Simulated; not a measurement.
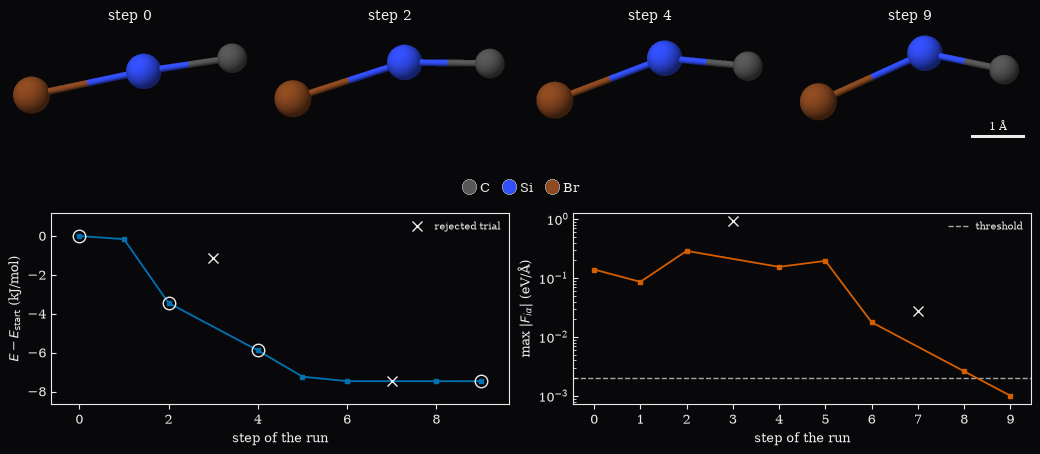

Frames of a relaxation of SiCBr (multiplicity 2), marked on the history of the run. Style: ball-and-stick. Shown from a free direction.

Level of theory: UKS PBE-D4/def2-SVP.

Input
```yaml
crystal:
  periodic: [false, false, false]
  atoms:
    - {symbol: C, position_ang: [1.259499, 1.241741, 0.767489]}
    - {symbol: Si, position_ang: [0.099665, 0.078527, 0.137388]}
    - {symbol: Br, position_ang: [-1.372673, -1.309227, -0.801076]}
basis:
  gaussian: {orbitals: def2-SVP}
magnetization: {spin_polarized: true, initial_magnetization: 1}
hamiltonian: {xc: pbe, dispersion: d4}
relax: {f_tol: 0.002, max_steps: 80, max_displacement: 0.2}
```

Command:
```bash
dft run in.yaml --threads 2 --pin off --events-out ev --progress --plain --max-ram 3481MiB
```

### What happens along the run?

Si2 moves most after the best rigid fit: 0.43 Å. By element the largest moves are Si 0.43 Å, C 0.29 Å, Br 0.23 Å. Among the contacts that change: C1–Si2 1.759 → 1.737 Å, Si2–Br3 2.230 → 2.226 Å. Bond angles that change, for instance: C1–Si2–Br3 175.8° → 137.0°. Over 7 accepted moves (9 points after the start) the energy falls by 7.47 kJ/mol. The largest force component goes from 0.14 to 0.001 eV/Å. The line search rejected the trial steps at points 3, 7 of the run, counted from 0. Cost: 2.5 min on 2 threads of AMD EPYC, with other jobs on the host. From step 0 to 2: Si2 moves most (0.21 Å), energy −3.44 kJ/mol. From step 2 to 4: Si2 moves most (0.10 Å), energy −2.44 kJ/mol. From step 4 to 9: Si2 moves most (0.12 Å), energy −1.59 kJ/mol.

```
step  E − E(0), kJ/mol  largest force component, eV/Å      note
   0              0.00                         0.1399          
   1             -0.16                         0.0864          
   2             -3.44                         0.2895          
   3             -1.16                         0.9142  rejected
   4             -5.88                         0.1553          
   5             -7.24                         0.1962          
   6             -7.47                         0.0178          
   7             -7.46                         0.0282  rejected
   8             -7.47                         0.0026          
   9             -7.47                         0.0010
```
